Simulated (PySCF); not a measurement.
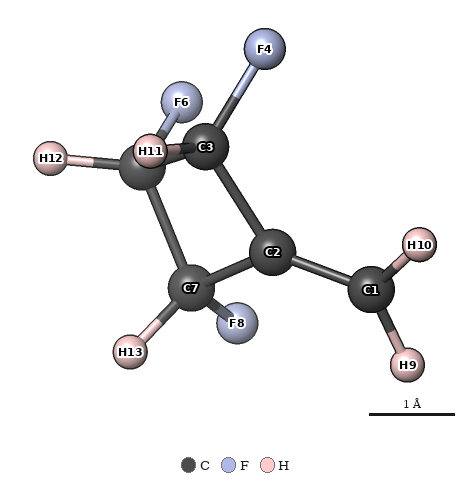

The structure (ball-and-stick view, seen at a tilt; atoms are numbered from 1 in the order of the input). Bond lengths as drawn: C–C 1.32 to 1.55 Å, C–F 1.36 Å and C–H 1.08 to 1.10 Å.

## C5H5F3: excited-state calculation

C5H5F3, computed with TDDFT PBE0/def2-SVPD, vertical, gas phase, core orbitals frozen in the response (PySCF 2.14.0).

The geometry comes from this level: GFN2-xTB.

## Log
```
coarse grid: 11792 points
cycle   1  E = -491.9865000990  dE =  1.165e+00  |g| = 6.992e-01  |ddm| = 5.709e+00
cycle   2  E = -491.8624825754  dE =  1.240e-01  |g| = 1.111e+00  |ddm| = 2.518e+00
cycle   3  E = -492.0731638154  dE = -2.107e-01  |g| = 9.590e-02  |ddm| = 1.651e+00
cycle   4  E = -492.0746299867  dE = -1.466e-03  |g| = 5.354e-02  |ddm| = 2.995e-01
cycle   5  E = -492.0753108020  dE = -6.808e-04  |g| = 1.178e-02  |ddm| = 1.136e-01
cycle   6  E = -492.0753394356  dE = -2.863e-05  |g| = 4.199e-03  |ddm| = 2.591e-02
cycle   7  E = -492.0753439733  dE = -4.538e-06  |g| = 4.534e-04  |ddm| = 9.185e-03
final grid: 117712 points
cycle   8  E = -492.1445819414  dE = -3.532e-05  |g| = 7.971e-03  |ddm| = 1.325e-01
cycle   9  E = -492.1445694109  dE =  1.253e-05  |g| = 1.177e-02  |ddm| = 3.525e-02
cycle  10  E = -492.1445952251  dE = -2.581e-05  |g| = 1.279e-03  |ddm| = 1.867e-02
cycle  11  E = -492.1445955746  dE = -3.495e-07  |g| = 2.995e-04  |ddm| = 2.552e-03
cycle  12  E = -492.1445955927  dE = -1.815e-08  |g| = 1.501e-04  |ddm| = 6.706e-04
cycle  13  E = -492.1445955981  dE = -5.416e-09  |g| = 1.656e-05  |ddm| = 3.566e-04
cycle  14  E = -492.1445955982  dE = -5.718e-11  |g| = 5.159e-06  |ddm| = 5.788e-05
```

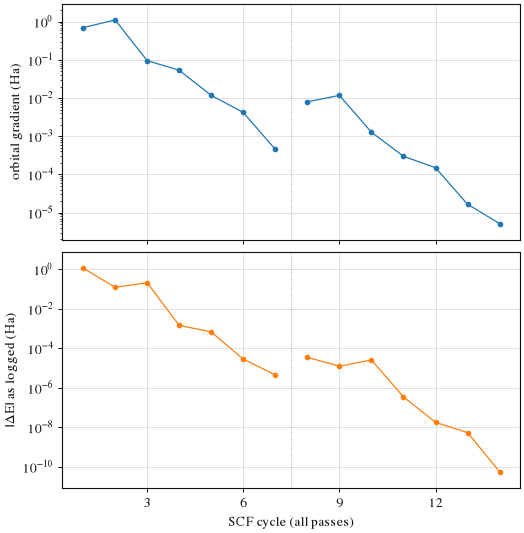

Convergence of the self-consistent field: orbital gradient and size of the energy change against the SCF cycle. The dotted line marks the change from a coarse to the final integration grid. The first 7 cycles use a coarse grid, the final grid takes over at cycle 8, and the field converges after 14 cycles in all.

```
converged SCF energy = -492.1445955982

Static polarisability (au): isotropic 59.861, principal 49.070 57.354 73.158

Singlet excitations
state   eV       nm        f      main configurations
  1   6.3973    193.8   0.20246   H->L 0.79, H-3->L 0.17
  2   6.4609    191.9   0.00152   H-1->L 0.82, H-2->L 0.17
  3   6.4682    191.7   0.00105   H-2->L 0.82, H-1->L 0.17
  4   6.9506    178.4   0.06167   H-3->L 0.80, H->L 0.15
  5   8.0963    153.1   0.03558   H->L+1 0.88
  6   8.2371    150.5   0.08343   H->L+2 0.95

Triplet excitations (Tamm-Dancoff, eV): 4.0728 6.0102
```

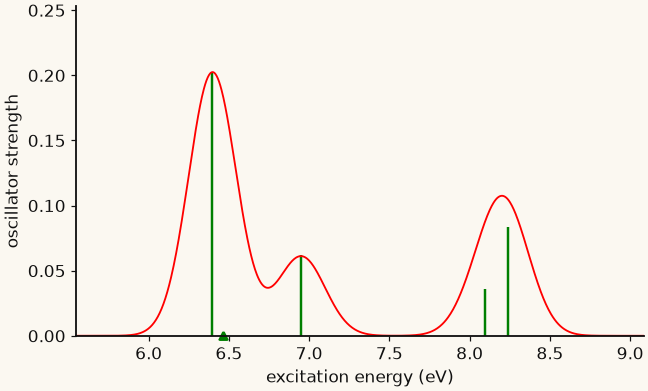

Computed excitations as sticks (degenerate states added up, dark ones marked on the axis), with a Gaussian envelope of 0.35 eV full width at half maximum, scaled to the tallest. Of the 6 states the lowest lies at 6.40 eV (f = 0.202); the strongest line is at 6.40 eV, or 194 nm (f = 0.202).

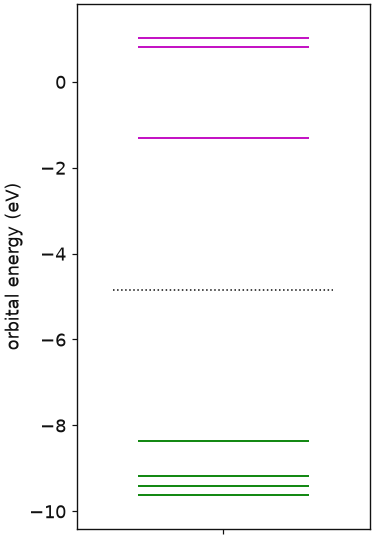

Orbital energies near the frontier; the dotted line parts filled from empty levels, and levels within 0.02 eV of each other stand side by side. Highest filled −8.37 eV, lowest empty −1.31 eV, 7.06 eV apart.

This output came from the following input.

## The input
```
{"job": {"kind": "uv", "xc": "PBE0", "basis": "def2-SVPD", "nstates": 6, "ntriplets": 2}, "charge": 0, "multiplicity": 1}
C      1.147776    -1.363523     0.889583
C      0.408582    -0.371819     0.443055
C      0.681269     0.828833    -0.434655
F      1.538800     0.643225    -1.475656
C     -0.832348     0.868133    -0.781910
F     -1.108742     0.313430    -1.989550
C     -1.079912    -0.110123     0.399036
F     -1.881012    -1.180296     0.141074
H      0.710159    -2.188030     1.426194
H      2.210052    -1.388269     0.716420
H      1.017765     1.721892     0.104741
H     -1.333097     1.839675    -0.744663
H     -1.483680     0.387358     1.288603
```

The first line tells a small driver script what to run in PySCF; the rest is the geometry in Å.

Command:
```bash
OMP_NUM_THREADS=1 python <driver script> task.json out
```

## Summary

- outcome: converged
- total energy: −492.144596 hartree
- HOMO: −8.37 eV
- LUMO: −1.31 eV
- dipole moment: 3.51 D
- mean polarisability: 59.86 a.u.
- lowest singlet excitation: 6.40 eV
- hardware: 1 CPU thread, shared host
- wall time: 35 s
- peak memory: 0.85 GiB

Hardware: one thread of Arm Neoverse V1. The machine was shared with other jobs.
